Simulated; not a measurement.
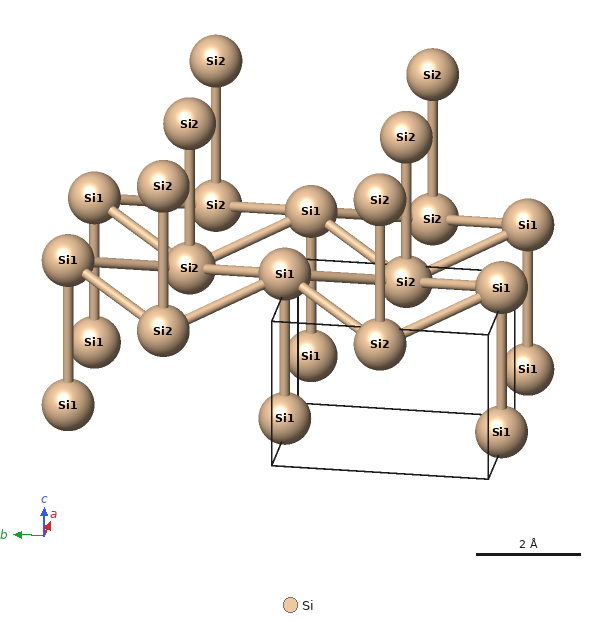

*The input geometry (ball-and-stick view of the cell of the calculation, repeated 2 × 2 × 2, seen at an oblique angle; atoms are numbered from 1 in the order of the input). An atom can appear more than once, as a periodic image.*

Si: single-point calculation

The run: single-point calculation of Si (2 atoms in the cell). Method and program: DFT PBE, scalar-relativistic, plane waves, PAW, no spin polarisation.

The structure was made by a generator, so it may or may not be a known phase. Figures and captions count atoms from 1; the log counts them from 0 in places.

## Input file
```yaml
crystal:
  lattice:
    - [3.16957828, 0.0, 0.0]
    - [0.0, 4.22850939, 0.0]
    - [0.0, 0.0, 3.01303067]
  atoms:
    - { symbol: Si, position: [0.5, 0.0, 0.11117557] }
    - { symbol: Si, position: [0.0, 0.5, 0.88882443] }
basis:
  ecutwfc: 420
kpoints:
  mp_grid: { grid: [6, 4, 6] }
hamiltonian:
  xc: pbe
scf:
  occupations: { method: gaussian, width: 0.1 }
  lower_state_search: "off"
output:
  forces: true
  stress: true
  eigenvalues: true
```

Command:
```bash
dft run input.yaml --threads 1 --pin off --max-ram 2560MiB --backend cpu --events-out ev --progress --plain --runs-dir out
```

## Output
```
Engine: dft, aarch64-unknown-linux-gnu
Pseudopotentials: kind: paw
Pseudopotential: Si, paw, valence charge 4, recommended cutoff 420 eV (normal), Si.paw
Functional definition: PBE
  parameter kappa = 0.804
  parameter beta = 0.06672455060314922
  exchange = pbe_x(kappa = kappa, mu = beta*pi^2/3)
  correlation = pbe_c(beta = beta)
Crystal: 2 atoms, lattice volume = 40.382 Å³
Basis set: ecut = 420 eV, 787 PW (Γ), exchange–correlation on 48×60×48 points (8 copies of the dense FFT grid, shifted against one another)
Bands: 8, of which v1, the nominal top of the filled ones, is band 4 counted from 1 (3 counted from 0)
Symmetry: 8 space group operations
Space group: Pmmn (ITA 59), of the structure as read, at distance tolerance 3.4e-5 Å
k-points: 48 of 144
Non-local potential: Si, projectors of the file, l = 0: 2, l = 1: 2, l = 2: 2
PAW form: soft (Blöchl's): semilocal exchange-correlation on the pseudo side does not see the compensation charge
PAW one-centre angular grid: Si, 110 points (default); XC on 64 Gauss nodes
Initial density: superposition of atomic densities (neutral atoms: chi_scale 0, normalization atom), corrected by the library's trained network
Initial wavefunctions: pseudopotential atomic-orbital guess
Functional: x = pbe(κ = 0.804, μ = 0.2195149727645171), c = pbe(β = 0.06672455060314922)
SCF iter   1: F=—  HF=-1270.134758 eV  |F-HF|=—  |Δ(HF+E_count)|=         —  Δρ=1.73e-3  dr2=1.02e-3  ethr=1.77e-3  ⟨swp⟩=5.2  Hψ=3104  notcnv=0
preconditioner: auto → none  [metal: Δε(μ)=0.033 eV  Ē_g=8.257 eV  σ=0.100 eV  W_gap=0.19  n_scr=4 (ndim 8)  ℏωp=16.5 eV  f_vac=0.000  D(μ)=1.12/eV (n_scr^D=6)  sad-step TF]
SCF iter   2: F=—  HF=-1270.134726 eV  |F-HF|=—  |Δ(HF+E_count)|=   3.23e-5  Δρ=1.06e-3  dr2=3.94e-4  ethr=1.28e-5  ⟨swp⟩=1.6  Hψ=816  notcnv=0
SCF iter   3: F=—  HF=-1270.134801 eV  |F-HF|=—  |Δ(HF+E_count)|=   7.54e-5  Δρ=1.10e-4  dr2=5.32e-6  ethr=4.93e-6  ⟨swp⟩=2.0  Hψ=566  notcnv=0
SCF iter   4: F=—  HF=-1270.134809 eV  |F-HF|=—  |Δ(HF+E_count)|=   8.00e-6  Δρ=3.62e-5  dr2=4.52e-7  ethr=6.65e-8  ⟨swp⟩=2.0  Hψ=550  notcnv=0
iter 5 did not close the SCF: its close was put off for the readings that it lacked (scf_convergence_deferred on its scf_iter line)
SCF iter   5: F=-1270.134810 eV  HF=-1270.134810 eV  |F-HF|=3.45e-10  |Δ(HF+E_count)|=   1.38e-7  Δρ=3.14e-6  dr2=4.07e-9  ethr=5.65e-9  ⟨swp⟩=2.2  Hψ=573  notcnv=0
SCF iter   6: F=-1270.134810 eV  HF=-1270.134810 eV  |F-HF|=6.44e-10  |Δ(HF+E_count)|=  5.89e-10  Δρ=1.68e-6  dr2=1.33e-9  ethr=5.08e-11  ⟨swp⟩=1.6  Hψ=1268  notcnv=0
SCF 1 converged in 6 iterations: F = -1270.134810 eV  dr2 = 1.33e-9
  greatest PAW one-centre occupation: 0.688 electrons in one spin orbital (limit 2), on the Si atom at site 1 (counted from 0), in its partial waves of l = 0
```

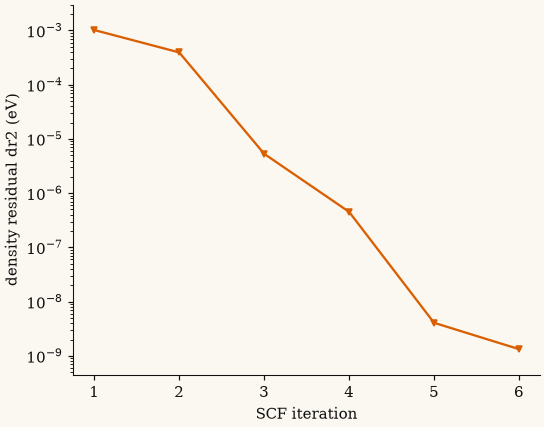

*Convergence of the self-consistent field: density residual dr2 against the SCF iteration.*

The residual falls at every step.

```
SCF converged after 6 iterations
Free energy (F): -1270.134810 eV
Harris-Foulkes:  -1270.134810 eV  (|F-HF|=6.44e-10)
Internal energy: -1270.129160 eV  (E = F + TS)
E sigma→0 (E₀):  -1270.131985 eV
Entropy (-TS):   -0.005650 eV (-2.825 meV/atom)
Fermi energy:    6.487398 eV
--- Per-component energies (eV) ---
  E_band       = 14.165916
  E_kinetic    = 72.697424
  E_local      = -25.213963  (includes V_loc(G=0)·N_el)
  E_nonlocal   = 50.452050
  E_hartree    = 4.708896
  E_xc         = -107.763946
  E_vxc        = -89.910993  (∫ρ·V_xc dr)
  E_paw        = -1023.728994  (= ΣΔE_a)
  E_vpaw       = -3.276443  (= ΣTr[D̂ρ^β])
  E_aug_tail   = 0.000015  (compensation charges beyond the density's cutoff)
  E_ewald      = -241.280643
  E_smearing   = -0.005650  (= −TS)
  E_closure    = -0.000000  (closes the sum)
  Σ components = -1270.134810   (vs F -1270.134810, Δ=0.00e0)
--- Forces (eV/Å), atoms counted from 1 ---
  atom   1  Si     0.00000000     0.00000000    -0.34242047
  atom   2  Si     0.00000000    -0.00000000     0.34242047
  max |Σ_I F_I| component: 0.00e0 eV/Å
--- Stress (GPa, compression-positive) ---
       -8.348713       0.000000       0.000000
        0.000000     -12.608005      -0.000000
        0.000000      -0.000000     -17.339799
  P = ⅓ Tr σ = -12.7655 GPa (-127.655 kbar)
--- Band table (eV; the first three rows and the last of 48) ---
  k-point 0: bands = ["-5.2171", "2.4526", "2.6617", "7.7572", "10.1547", "10.5962", "10.7621", "14.0753"]
  k-point 1: bands = ["-4.8159", "2.8034", "3.0115", "6.2181", "8.0810", "10.9988", "12.3735", "13.6549"]
  k-point 2: bands = ["-3.6942", "2.2443", "3.9401", "4.4388", "8.9281", "9.1916", "10.7737", "12.4306"]
  k-point 47: bands = ["2.1148", "2.1148", "3.4201", "3.4201", "4.8208", "4.8208", "7.8265", "7.8265"]
```

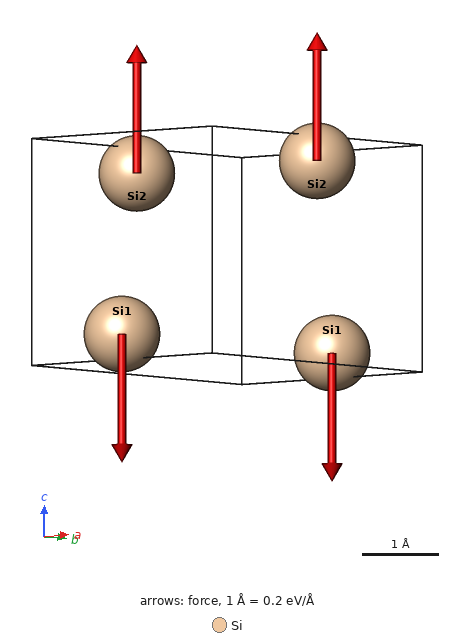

*Forces on the atoms as red arrows (ball-and-stick view of the cell of the calculation, seen at an oblique angle; atoms are numbered from 1 in the order of the input).*

The largest act on Si1, Si2 (0.34 eV/Å). The geometry is not a stationary point of this energy.

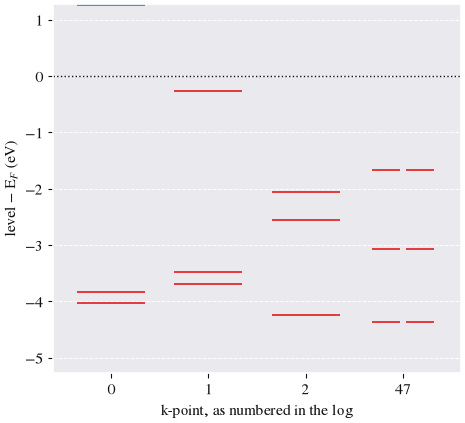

*Kohn–Sham levels near the Fermi level (dotted) at the few k-points that the log prints; levels within 0.02 eV of each other stand side by side.*

The system is metallic on the full mesh.

## Results in brief

- outcome: converged
- space group (tolerance 0.01 Å): Pmmn (59)
- electrons treated: 8
- free energy: −1270.1348 eV
- Fermi energy: 6.487 eV
- gap on the k-point mesh: none (metallic)
- pressure: −12.77 GPa
- largest force (length of the vector): 0.342 eV/Å
- hardware: 1 thread of Arm Neoverse N1, 54 GiB of memory available, shared host
- wall time: 2.1 s
- peak memory: 0.27 GiB
